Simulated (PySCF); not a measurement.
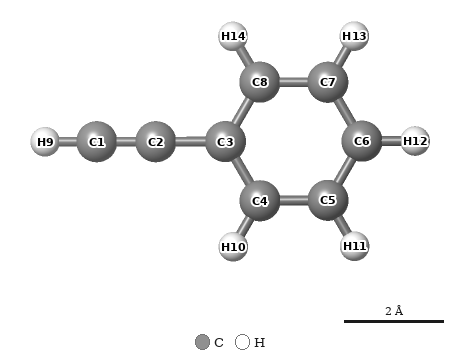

This is the input geometry for a relaxation of C8H6. A ball-and-stick model, seen face on.

The start comes from GFN2-xTB.

All numbers below come from PySCF 2.14.0, density-fitted response routines, PBE0-D3(BJ)/def2-SVP geometry optimisation, gas phase.

```xyz
14

C     2.2072    1.8861    1.6396
C     1.4131    1.2082    1.0471
C     0.4756    0.4072    0.3503
C    -0.0452    0.8366   -0.8703
C    -0.9584    0.0495   -1.5454
C    -1.3614   -1.1650   -1.0133
C    -0.8478   -1.5938    0.2002
C     0.0678   -0.8159    0.8824
H     2.9012    2.4786    2.1574
H     0.2711    1.7855   -1.2793
H    -1.3585    0.3846   -2.4914
H    -2.0757   -1.7769   -1.5440
H    -1.1630   -2.5395    0.6167
H     0.4734   -1.1456    1.8280
```

**What does the optimiser find from here?**

Over 2 geometry steps the energy falls by 0.055 eV. H9 moves most after the best rigid fit: 0.058 Å. Largest moves by element: H 0.058 Å, C 0.033 Å. Some distances before and after: C1–H9 1.049 → 1.074 Å, C1–C2 1.200 → 1.213 Å, C2–C3 1.416 → 1.429 Å, C4–H10 1.081 → 1.092 Å.

Step by step:

```json
{"step": "0", "E − E(0), eV": "0.0000"}
{"step": "1", "E − E(0), eV": "-0.0543"}
{"step": "2", "E − E(0), eV": "-0.0546"}
```

The structure at the end:

```xyz
14

C     2.2283    1.9069    1.6528
C     1.4252    1.2194    1.0572
C     0.4794    0.4091    0.3561
C    -0.0468    0.8377   -0.8748
C    -0.9669    0.0479   -1.5562
C    -1.3740   -1.1751   -1.0229
C    -0.8566   -1.6078    0.1981
C     0.0638   -0.8246    0.8864
H     2.9393    2.5158    2.1795
H     0.2758    1.7958   -1.2867
H    -1.3702    0.3902   -2.5121
H    -2.0970   -1.7930   -1.5605
H    -1.1734   -2.5650    0.6187
H     0.4724   -1.1579    1.8423
```

The end point in the same view:

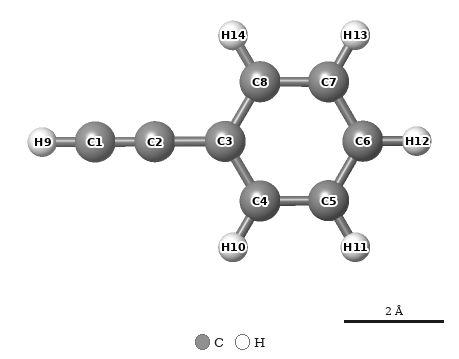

Run time: the PBE0-D3(BJ)/def2-SVP geometry optimisation behind this (14 atoms in its input) needed 18 s of wall time on one thread (processor not recorded).
